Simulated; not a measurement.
# HBS (hydrogen boron sulfide) at 6 levels

Wanted: a comparison of 6 runs (BLYP/STO-3G, CAM-B3LYP/STO-3G, HSE06/STO-3G, wB97M-V/STO-3G, wB97X/STO-3G, CCSDT/STO-3G) of HBS (hydrogen boron sulfide). 

The results are computed with an electronic-structure code.

70 further runs of the same task are left out: 11 that didn't finish, 59 set aside as unsound or not needed.

## (1) Starting point

HBS: 3 atoms, total charge 0, spin state singlet. As SMILES, `B=S`. The S2–B1 distance was set to 2.388 Å, away from the relaxed value.

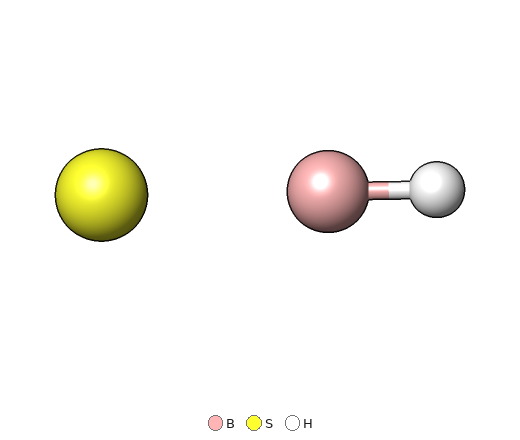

Viewed from a chosen angle; boron pink, sulfur yellow, hydrogen white.

## (2) The energy at BLYP/STO-3G (run 1)

The input, input.yaml:

```yaml
crystal:
  periodic: [false, false, false]
  atoms:
    - {symbol: B, position_ang: [-0.259218, -0.097410, 0.903687]}
    - {symbol: S, position_ang: [0.395320, 0.146510, -1.379660]}
    - {symbol: H, position_ang: [-0.572488, -0.211720, 1.998257]}
basis:
  gaussian:
    orbitals: STO-3G
accuracy: high
hamiltonian:
  xc: {name: BLYP}
magnetization:
  spin_polarized: false
```

Run with:

```console
$ dft run input.yaml --threads 1 --pin off --max-ram 2610MiB --events-out events.jsonl --progress --plain --runs-dir runs
```

What it wrote:

```text
Warning: RAYON_NUM_THREADS=1 ignored (pool sized by the plan → 1); use --threads N
Functional definition: BLYP
  name "BLYP"
  parameter beta = 0.0042
  parameter a = 0.04918
  parameter b = 0.132
  parameter c = 0.2533
  parameter d = 0.349
  exchange = b88_x(beta = beta)
  correlation = lyp_c(a = a, b = b, c = c, d = d)
237 factors; integrals over basis functions are off by at most 9.6e-9 eV
mean field evaluation 1: about -11388.2039 eV, gradient 2.7e1 eV
mean field evaluation 2: about -11262.8997 eV, gradient 8.8e1 eV
mean field evaluation 4: about -11373.9941 eV, gradient 4.6e1 eV
mean field evaluation 8: about -11391.9943 eV, gradient 4.2e-3 eV
mean field evaluation 16: about -11391.9310 eV, gradient 1.9e-8 eV
mean field -11391.93095683 eV, -418.6457409354 hartree, gradient 1.9e-8 eV, S^2 0.000000; 0 other end points of the search recorded, 0 dependent functions left out
reference -11391.93098999 eV, -418.6457421541 hartree; 11, 11 occupied and 4, 4 virtual orbitals, 237 factors
Total energy: -11391.93098999 eV, -418.6457421541 hartree
```

Wall time 0.64 s (1 thread of Arm Neoverse V1, shared host).

## (3) The energy at CAM-B3LYP/STO-3G (run 2)

The input, run.yaml:

```yaml
crystal:
  periodic: [false, false, false]
  atoms:
    - symbol: B
      position_ang: [-0.259218, -0.097410, 0.903687]
    - symbol: S
      position_ang: [0.395320, 0.146510, -1.379660]
    - symbol: H
      position_ang: [-0.572488, -0.211720, 1.998257]
basis:
  gaussian:
    orbitals: STO-3G
accuracy: high
hamiltonian:
  xc: {name: CAM-B3LYP}
```

Run with:

```console
$ dft run run.yaml --threads 1 --pin off --max-ram 2610MiB --events-out events.jsonl --progress --plain --runs-dir runs
```

What it wrote:

```text
Warning: RAYON_NUM_THREADS=1 ignored (pool sized by the plan → 1); use --threads N
Functional definition: CAM-B3LYP
  name "CAM-B3LYP"
  parameter alpha = 0.19
  parameter beta = 0.46
  parameter omega = 0.33/bohr
  parameter ac = 0.81
  exchange = (1 - alpha - beta)*b88_x + beta*b88_x_sr(omega) + alpha*exact_x + beta*exact_x_lr(omega)
  correlation = (1 - ac)*vwn5_c + ac*lyp_c
237 factors; integrals over basis functions are off by at most 9.6e-9 eV
118 factors; integrals over basis functions are off by at most 1.6e-9 eV
mean field evaluation 1: about -11383.8581 eV, gradient 3.4e1 eV
mean field evaluation 2: about -11273.6455 eV, gradient 1.0e2 eV
mean field evaluation 4: about -11384.6515 eV, gradient 3.3e1 eV
mean field evaluation 8: about -11388.8776 eV, gradient 1.9e1 eV
mean field evaluation 16: about -11391.1354 eV, gradient 1.6e-8 eV
mean field -11391.13537890 eV, -418.6165039857 hartree, gradient 7.6e-9 eV, S^2 0.000000; 0 other end points of the search recorded, 0 dependent functions left out
reference -11391.13539067 eV, -418.6165044184 hartree; 11, 11 occupied and 4, 4 virtual orbitals, 237 factors
Total energy: -11391.13539067 eV, -418.6165044184 hartree
```

It took 0.87 s on 1 thread of Arm Neoverse V1, shared host.

## (4) A single-point energy at HSE06/STO-3G (run 3)

The input, run.yaml:

```yaml
crystal:
  periodic: [false, false, false]
  atoms:
    - {symbol: B, position_ang: [-0.259218, -0.097410, 0.903687]}
    - {symbol: S, position_ang: [0.395320, 0.146510, -1.379660]}
    - {symbol: H, position_ang: [-0.572488, -0.211720, 1.998257]}
basis:
  gaussian: {orbitals: STO-3G}
hamiltonian: {xc: hse06}
accuracy: high
```

Run with:

```console
$ dft run run.yaml --threads 1 --pin off --max-ram 2610MiB --events-out events.jsonl --progress --plain --runs-dir runs
```

What it wrote:

```text
Warning: RAYON_NUM_THREADS=1 ignored (pool sized by the plan → 1); use --threads N
Functional definition: HSE06
  name "HSE06"
  parameter a = 0.25
  parameter omega = 0.11/bohr
  exchange = pbe_x - a*pbe_x_sr(omega) + a*exact_x_sr(omega)
  correlation = pbe_c
237 factors; integrals over basis functions are off by at most 9.6e-9 eV
56 factors; integrals over basis functions are off by at most 4.4e-10 eV
mean field evaluation 1: about -11382.3968 eV, gradient 3.0e1 eV
mean field evaluation 2: about -11260.9344 eV, gradient 8.9e1 eV
mean field evaluation 4: about -11375.6676 eV, gradient 4.1e1 eV
mean field evaluation 8: about -11387.6182 eV, gradient 2.5e-1 eV
mean field -11387.61916729 eV, -418.4872855924 hartree, gradient 2.2e-8 eV, S^2 0.000000; 0 other end points of the search recorded, 0 dependent functions left out
reference -11387.61916884 eV, -418.4872856493 hartree; 11, 11 occupied and 4, 4 virtual orbitals, 237 factors
Total energy: -11387.61916884 eV, -418.4872856493 hartree
```

Wall time 0.85 s (1 thread of Arm Neoverse V1, shared host).

Runs 4 to 5 aren't shown in full; the table further down has their settings and results.

## (5) A single-point energy at CCSDT/STO-3G (run 6)

The input, molecule.yaml:

```yaml
crystal:
  periodic: [false, false, false]
  atoms:
    - {symbol: B, position_ang: [-0.259218, -0.097410, 0.903687]}
    - {symbol: S, position_ang: [0.395320, 0.146510, -1.379660]}
    - {symbol: H, position_ang: [-0.572488, -0.211720, 1.998257]}
basis:
  gaussian:
    orbitals: STO-3G
magnetization:
  spin_polarized: false
correlation:
  method: ccsdt
  frozen_orbitals: {B: 1, H: 0, S: 5}
accuracy: high
scf:
  omitted_lower_state_checks: [cluster_reference, increment]
```

Run with:

```console
$ dft run molecule.yaml --threads 1 --pin off --max-ram 2610MiB --events-out events.jsonl --progress --plain --runs-dir runs
```

What it wrote:

```text
Warning: RAYON_NUM_THREADS=1 ignored (pool sized by the plan → 1); use --threads N
Functional definition: HF
  name "HF"
  exchange = exact_x
  correlation = 0
these checks for a lower state are left out or cut short: cluster_reference, increment
237 factors; integrals over basis functions are off by at most 9.6e-9 eV
mean field evaluation 1: about -11361.0569 eV, gradient 3.7e1 eV
mean field evaluation 2: about -11361.0524 eV, gradient 3.7e1 eV
mean field evaluation 4: about -11368.9505 eV, gradient 1.6e1 eV
mean field evaluation 8: about -11370.5527 eV, gradient 2.2e-1 eV
mean field evaluation 16: about -11370.5419 eV, gradient 3.3e-8 eV
mean field evaluation 32: about -11370.5419 eV, gradient 3.3e-8 eV
mean field -11370.54188903 eV, -417.8597071919 hartree, gradient 3.3e-8 eV, S^2 0.000000; 1 other end points of the search recorded, 0 dependent functions left out; unrestricted orbitals would lower it
6 core orbitals not correlated: weight in the atoms' cores, before any rotation towards them, 1.000 or more for the frozen orbitals, at most 0.000 for the correlated occupied ones
reference -11370.54188903 eV, -417.8597071919 hartree; 5, 5 occupied and 4, 4 virtual orbitals, 237 factors
second order -1.49285537 eV of doubles, -0.00000000 eV of singles
cycle   1  -1.85074393 eV  change   -3.6e-1 eV  update   1.7e-1
cycle   2  -2.20484519 eV  change   -3.5e-1 eV  update   1.5e-1
cycle   3  -2.62803871 eV  change   -4.2e-1 eV  update   1.5e-1
cycle   4  -2.92084967 eV  change   -2.9e-1 eV  update   1.1e-1
cycle   5  -3.98686480 eV  change    -1.1e0 eV  update   1.3e-1
cycle   6  -3.64363122 eV  change    3.4e-1 eV  update   1.6e-1
cycle   7  -4.32866498 eV  change   -6.9e-1 eV  update   1.6e-1
cycle   8  -4.32034521 eV  change    8.3e-3 eV  update   6.6e-2
cycle   9  -3.87895216 eV  change    4.4e-1 eV  update   3.4e-2
cycle  10  -3.96156065 eV  change   -8.3e-2 eV  update   4.5e-2
cycle  11  -4.02506895 eV  change   -6.4e-2 eV  update   3.2e-2
cycle  12  -4.06095269 eV  change   -3.6e-2 eV  update   1.5e-2
cycle  13  -4.08379227 eV  change   -2.3e-2 eV  update   1.3e-2
cycle  14  -4.09247467 eV  change   -8.7e-3 eV  update   5.1e-3
cycle  15  -4.09526864 eV  change   -2.8e-3 eV  update   2.1e-3
cycle  16  -4.09317071 eV  change    2.1e-3 eV  update   1.5e-3
cycle  17  -4.09418176 eV  change   -1.0e-3 eV  update   4.4e-4
cycle  18  -4.09484534 eV  change   -6.6e-4 eV  update   2.4e-4
cycle  19  -4.09489985 eV  change   -5.5e-5 eV  update   1.6e-4
cycle  20  -4.09487046 eV  change    2.9e-5 eV  update   6.0e-5
cycle  21  -4.09483426 eV  change    3.6e-5 eV  update   4.4e-5
cycle  22  -4.09484332 eV  change   -9.1e-6 eV  update   5.9e-6
cycle  23  -4.09483850 eV  change    4.8e-6 eV  update   3.5e-6
cycle  24  -4.09483407 eV  change    4.4e-6 eV  update   1.9e-6
cycle  25  -4.09483305 eV  change    1.0e-6 eV  update   8.6e-7
cycle  26  -4.09483290 eV  change    1.6e-7 eV  update   3.9e-7
cycle  27  -4.09483303 eV  change   -1.3e-7 eV  update   3.4e-7
cycle  28  -4.09483311 eV  change   -8.7e-8 eV  update   2.3e-7
cycle  29  -4.09483319 eV  change   -7.3e-8 eV  update   9.6e-8
cycle  30  -4.09483321 eV  change   -1.9e-8 eV  update   3.5e-8
cycle  31  -4.09483322 eV  change   -2.0e-8 eV  update   3.3e-8
cycle  32  -4.09483322 eV  change   2.2e-11 eV  update   1.8e-8
cycle  33  -4.09483323 eV  change   -7.0e-9 eV  update   1.3e-8
cycle  34  -4.09483323 eV  change    1.0e-9 eV  update   1.0e-8
cycle  35  -4.09483323 eV  change    1.9e-9 eV  update   7.7e-9
cycle  36  -4.09483323 eV  change    3.9e-9 eV  update   6.8e-9
cycle  37  -4.09483323 eV  change   -1.1e-9 eV  update   4.8e-9
cycle  38  -4.09483323 eV  change   -4.5e-9 eV  update   5.1e-9
cycle  39  -4.09483323 eV  change  -2.7e-10 eV  update   3.9e-9
cycle  40  -4.09483323 eV  change   8.9e-11 eV  update   3.6e-9
cycle  41  -4.09483323 eV  change   -1.2e-9 eV  update   1.7e-9
cycle  42  -4.09483323 eV  change  -1.8e-10 eV  update  5.2e-10
cycle  43  -4.09483323 eV  change  -2.0e-10 eV  update  3.8e-10
cycle  44  -4.09483323 eV  change  -7.8e-10 eV  update  2.7e-10
cycle  45  -4.09483323 eV  change  -3.6e-10 eV  update  3.8e-10
Total energy: -11374.63672227 eV, -418.0101895376 hartree
Checks for a lower state left out: cluster_reference, increment
```

Run time: 0.3 s. Hardware: 1 thread of Arm Neoverse V1, shared host.

## (6) Overview of the runs

| run | level | frozen core orbitals | energy (Eh) | wall time |
| --- | --- | --- | --- | --- |
| 1 | BLYP/STO-3G | – | -418.645742 | 0.64 s |
| 2 | CAM-B3LYP/STO-3G | – | -418.616504 | 0.87 s |
| 3 | HSE06/STO-3G | – | -418.487286 | 0.85 s |
| 4 | wB97M-V/STO-3G | – | -418.685010 | 9.9 s |
| 5 | wB97X/STO-3G | – | -418.637222 | 3 s |
| 6 | CCSDT/STO-3G | 6 | -418.010190 | 0.3 s |

## (7) What came out

```
                                          quantity          value
                               run 6: total energy  -418.01019 Eh
run 6: correlation energy (6 core orbitals frozen)     -150.5 mEh
                              run 6: T1 diagnostic          0.222
```

In words: Totals of different functionals can't be ranked against each other. In run 6 the log says that unrestricted orbitals would lower the reference, so the values rest on an unstable closed-shell determinant (other closed-shell runs at this shape may share the fault). In runs 1, 2, 3, 4, 5, 6 the basis is minimal, so the values are rough. All runs together took 16 s, the longest 9.9 s.
